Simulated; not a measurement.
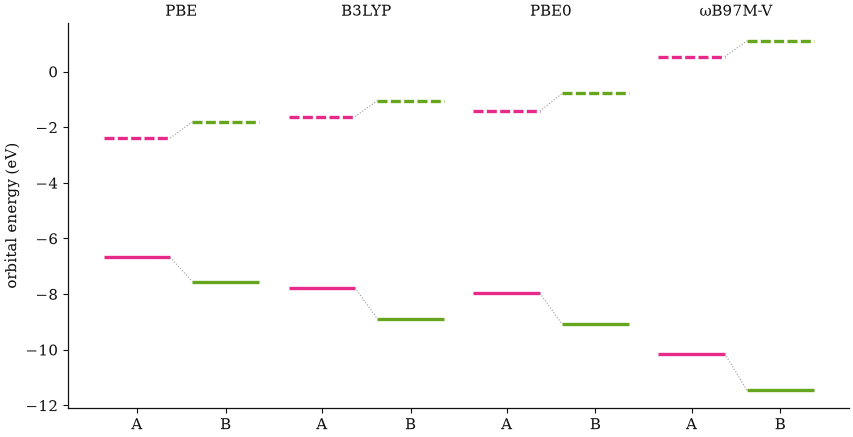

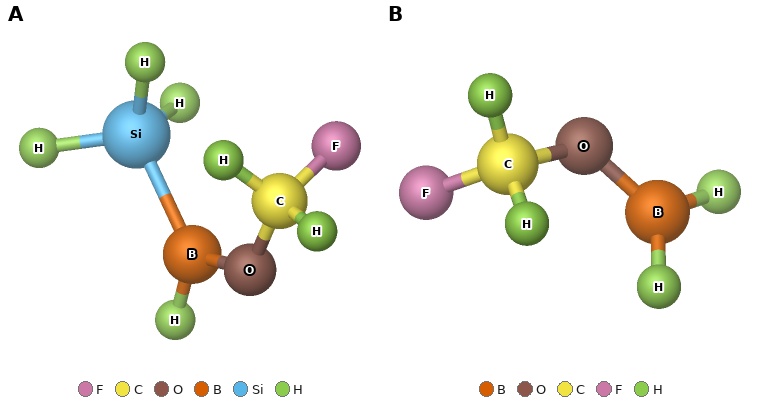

One change: A, CH₆BFOSi (SMILES FCOB[SiH3]), becomes B, CH₄BFO (SMILES BOCF). SiH₃ on B is replaced by H. HOMO (solid) and LUMO (dashed) computed in def2-TZVPP at PBE0-D4/def2-TZVP geometries, both minima by their frequencies, gas phase. Empty levels above zero depend strongly on the basis.

What does the change do to HOMO and LUMO?

PBE: the HOMO falls by 0.87 eV, the LUMO rises by 0.58 eV, and the separation goes from 4.29 to 5.74 eV. B3LYP: the HOMO falls by 1.11 eV, the LUMO rises by 0.57 eV, and the separation goes from 6.16 to 7.84 eV. PBE0: the HOMO falls by 1.12 eV, the LUMO rises by 0.64 eV, and the separation goes from 6.54 to 8.30 eV. ωB97M-V: the HOMO falls by 1.31 eV, the LUMO rises by 0.56 eV, and the separation goes from 10.69 to 12.57 eV.

Do the functionals agree on the effect?

They agree on the direction for both levels; the HOMO shift lies between −1.31 and −0.87 eV and the LUMO shift between 0.56 and 0.64 eV, while the separations themselves differ by up to 6.8 eV between functionals.

Caveats: one conformer of each flexible molecule.
